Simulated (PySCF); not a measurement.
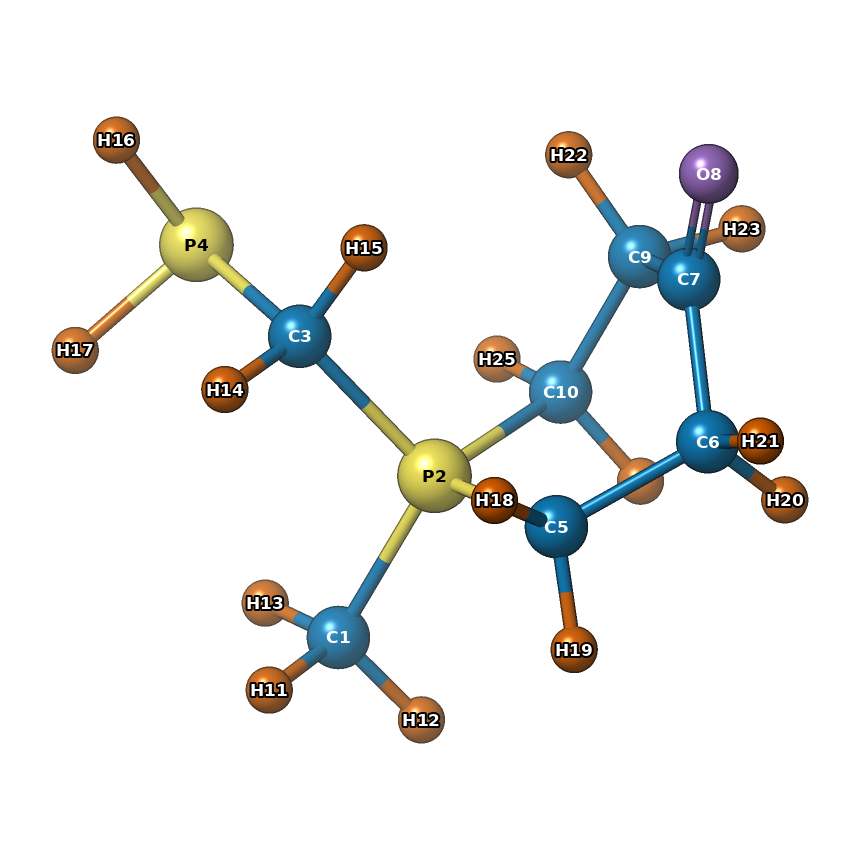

C9 lies behind C7. The molecule seen a little off the C7–C9 bond, C7 in front. Atoms fade into the background with distance from the viewer. State: charge +1, singlet. The geometry was computed by an optimisation with PBE0-D3(BJ)/def2-SVP. No frequency run is at hand to confirm it as a minimum.

> What is the torsion angle O8–C7–C9–C10? The sign is positive where the front bond must turn clockwise to cover the back bond.

−157°, antiperiplanar (anti).

Timing: the PBE0-D3(BJ)/def2-SVP geometry optimisation behind this (25 atoms in its input) needed 7.1 min on one thread of Arm Neoverse N1, with a peak memory of 0.94 GiB. The host was shared with other jobs, which can slow a run.
